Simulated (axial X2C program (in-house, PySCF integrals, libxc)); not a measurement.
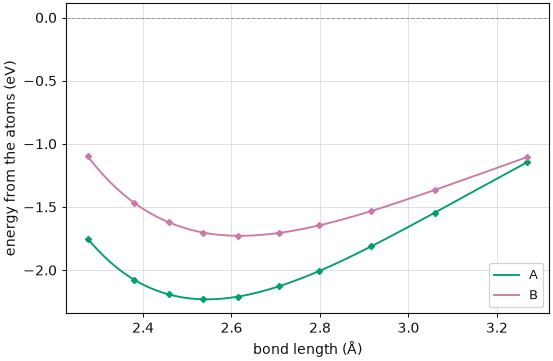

Energy from the atoms of AtMg⁺ without and with spin-orbit coupling, each for the lowest determinant of its search; each curve counts from its own atoms. Two-component run: Diatomic molecule, all-electron two-component X2C with atomic mean field, collinear spin, one determinant with the occupation by ω held, energies from the lowest atomic determinants, closed shells restricted. Computed with an in-house axial X2C program; basis dyall-cv3z; with the Gaunt term; method B97-3; charged fragment Mg+; Ω = 0. The other run uses one-electron spin-free X2C with complex orbitals, without the two-electron relativistic terms, so the difference isn't spin-orbit coupling alone; closed shells. Splines pass through the computed points, which are marked.

**The curves are spin-free and two-component. Which is which?**

A: spin-free (−1.75 eV at 2.28 Å); B: two-component (−1.10 eV at 2.28 Å).

Caveats, for all or some of the runs: functional without a current term on a determinant with orbital currents, of the molecule or an atom.

Time and hardware: of two timed runs behind this (inputs of 2 atoms), the shorter took 7.2 s of wall time and the longer 11 s, on one thread of Arm Neoverse V2. The hosts were shared with other jobs.
